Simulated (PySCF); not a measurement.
| atom | x (Å) | y (Å) | z (Å) |
| --- | --- | --- | --- |
| B | 0.8609 | 0.0938 | -0.0300 |
| C | -0.5602 | -0.1285 | -0.3003 |
| H | 1.6236 | -0.8263 | 0.2971 |
| H | 1.3823 | 1.2148 | -0.1129 |
| H | -1.0464 | -1.1158 | -0.2335 |
| H | -1.2578 | 0.6737 | -0.5927 |

Geometry: PBE0-D3(BJ)/ma-def2-SVP.

Theory: DFT single point, gas phase, functional M06-2X (PySCF).

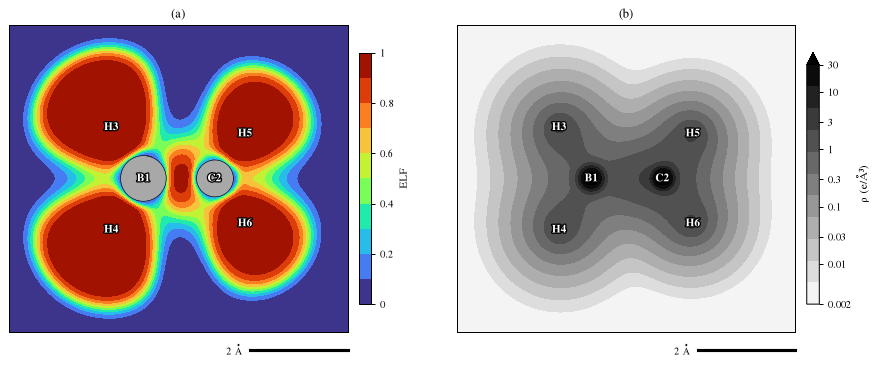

CH4B (SMILES B[CH2-]) (charge −1). (a) electron localisation function; (b) electron density on the molecular plane. Grey discs cover the atomic cores in the ELF map.

Question: Describe what can be read from this map.

Answer:
- Atoms in the plane: B, C and H.
- C–B (1.46 Å): the density is about 1.6 e/Å³ at the midpoint; the ELF peaks at about 0.95 between the atoms; localised, covalent bonding.
- C–H (1.10 Å): ρ at the midpoint is about 1.8 e/Å³; the ELF climbs to about 1 towards the hydrogen, as it does in any bond to H: an ordinary covalent bond to hydrogen.
- B–H (1.24 Å): the density is about 1.1 e/Å³ at the midpoint; the ELF climbs to about 1 towards the hydrogen; a covalent bond by its length.

The PySCF run behind this (6 atoms in its input) needed 3 s of wall time on one thread of Intel Xeon Platinum 8581C, with a peak memory of 0.45 GiB. The host was shared, so the time is rough.
